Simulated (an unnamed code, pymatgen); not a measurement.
## Powder pattern of HfN2

Space group P6/mmm (no. 191), a = 3.4540 Å, c = 2.9174 Å.

```
site  atom    x    y    z
  1a    Hf    0    0    0
  2d     N  2/3  1/3  1/2
```

A made-up structure: cell and coordinates come from a PBE relaxation of a made-up starting structure.

Give the powder pattern for neutrons of λ = 1.494 Å, 2θ from 0° to 120° (lines of intensity 1 or more; no thermal factor).

| 2θ (°) | d (Å) | I | hkl |
| --- | --- | --- | --- |
| 29.672 | 2.9174 | 13.1 | 001 |
| 41.914 | 2.0885 | 100.0 | 101 |
| 51.257 | 1.7270 | 84.9 | 110 |
| 60.350 | 1.4861 | 22.8 | 111 |
| 61.608 | 1.4587 | 21.2 | 002 |
| 68.286 | 1.3309 | 45.8 | 201 |
| 84.184 | 1.1144 | 85.9 | 112 |
| 90.241 | 1.0542 | 67.4 | 211 |
| 97.038 | 0.9971 | 38.5 | 300 |
| 100.376 | 0.9725 | 2.2 | 003 |
| 104.694 | 0.9435 | 13.0 | 301 |
| 107.748 | 0.9248 | 31.1 | 103 |
| 119.783 | 0.8635 | 38.2 | 220 |

The strongest lines are 101 at 41.91°, 112 at 84.18° and 110 at 51.26°. Calculated with pymatgen: kinematic powder neutron diffraction, constant wavelength, bound coherent scattering lengths of natural elements, Lorentz factor 1/(sin² θ cos θ), nuclear scattering alone.

Intensity goes as |F|² × multiplicity × Lorentz factor, with F = Σ b exp(−B s²) × Σ exp 2πi(hx + ky + lz) over the elements, s = sin θ/λ (b in fm):

| hkl | s (Å⁻¹) | Hf: b·T × phase sum | N: b·T × phase sum | abs F | m | L | I |
| --- | --- | --- | --- | --- | --- | --- | --- |
| 101 | 0.239 | 7.70 × (1.00) | 9.36 × (1.00) | 17.1 | 12 | 8.4 | 100.0 |
| 112 | 0.449 | 7.70 × (1.00) | 9.36 × (2.00) | 26.4 | 12 | 3.0 | 85.9 |
| 201 | 0.376 | 7.70 × (1.00) | 9.36 × (1.00) | 17.1 | 12 | 3.8 | 45.8 |

For 101, |F| is 65 % of what all atoms in phase would give; for 101 it is 65 %.

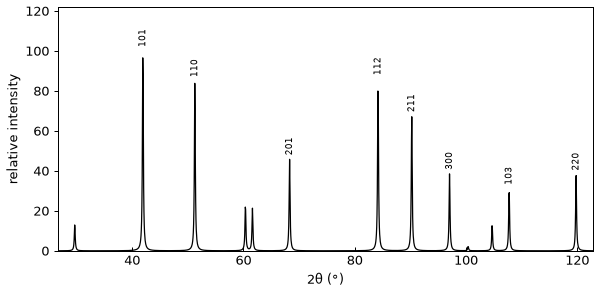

The lines, drawn with a common width; the strongest carry their indices.

Run times and hardware (HfN2), all on 4 threads of Intel Xeon Platinum 8375C at 2.90GHz (Ice Lake), shared host:

| program | run | level | atoms | k-mesh | cutoff | wall time |
| --- | --- | --- | --- | --- | --- | --- |
| pymatgen | neutron powder pattern | – | – | – | – | 1.8 s |
| unnamed code | cell relaxation | PBE | 3 | 9×9×8 | 420 eV | 9.1 s |

[Logs are printed without paths, hosts, clocks, repeated set-up lines and the standing remarks that a program may print on its own settings, such as how far it seeks lower states.]

[A formula made up here can match a known compound.]
